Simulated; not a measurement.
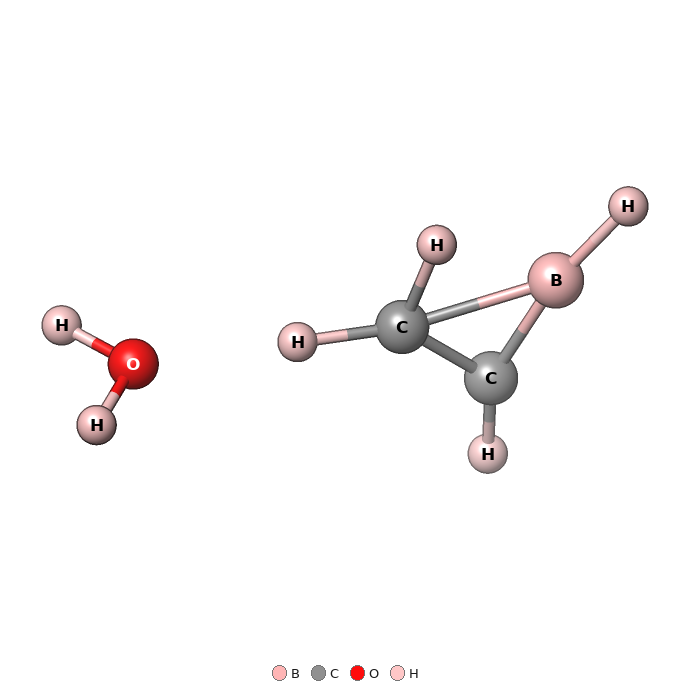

Distant atoms are faded towards the background colour. Charge +1, singlet. The geometry was computed by an optimisation with PBE0-D4/def2-TZVP. No frequency run is at hand to confirm it as a minimum.

**List the symmetry elements and name the point group.**

It has 1 mirror plane, so the point group is Cs. The group has 2 operations. The geometry is achiral, and symmetry allows a dipole moment.

Time and hardware: the PBE0-D4/def2-TZVP run behind this (10 atoms in its input) took 31 s of wall time on 2 threads of Arm Neoverse V2. The host was shared, and the program was a development build.
